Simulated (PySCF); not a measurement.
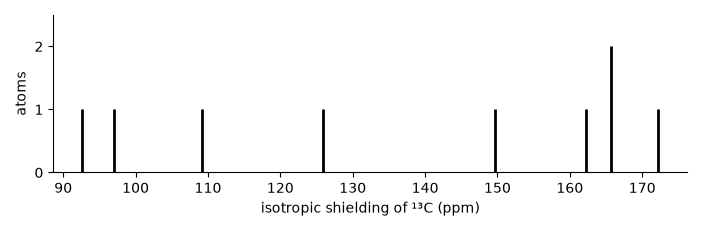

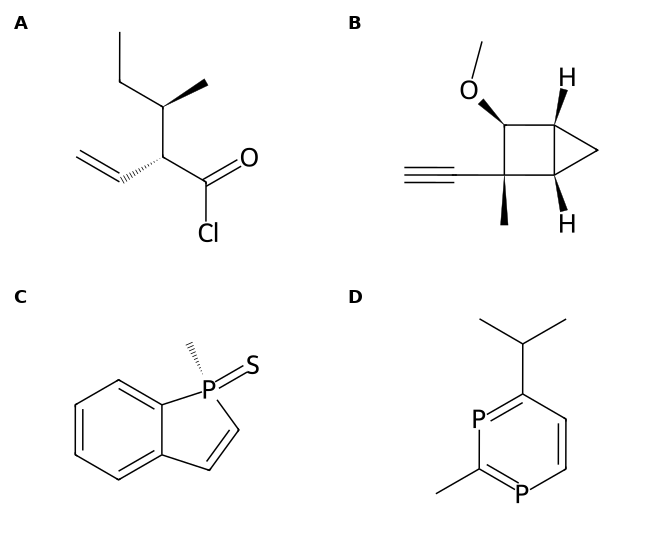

The sticks are computed shieldings of one of the molecules, for one fixed geometry (GFN2-xTB) with near-equal lines merged to their mean. Low shielding means a high chemical shift. Method: GIAO PBE0/pcSseg-1 NMR shielding, non-relativistic, gas phase (PySCF 2.14.0).

Question: Match the spectrum to a structure.

Answer: B, `C#C[C@@]1(C)[C@H]2C[C@H]2[C@@H]1OC`. Its 9 C atoms give lines at 92.6, 97.0, 109.2, 125.9, 149.6, 162.2, 165.6 (2 atoms), 172.2 ppm.

The geometry is semi-empirical. Around P such bond lengths and angles can be off by a tenth of an ångström or more and by several degrees, and values that hang on the shape move with them.

Time and hardware: 4 timed runs behind this (PBE0/pcSseg-1 NMR shielding; inputs of 20 to 23 atoms) took 64 s to 1.8 min of wall time each, on one thread of Arm Neoverse N1 or Arm Neoverse V1. The hosts were shared with other jobs, which can slow a run.
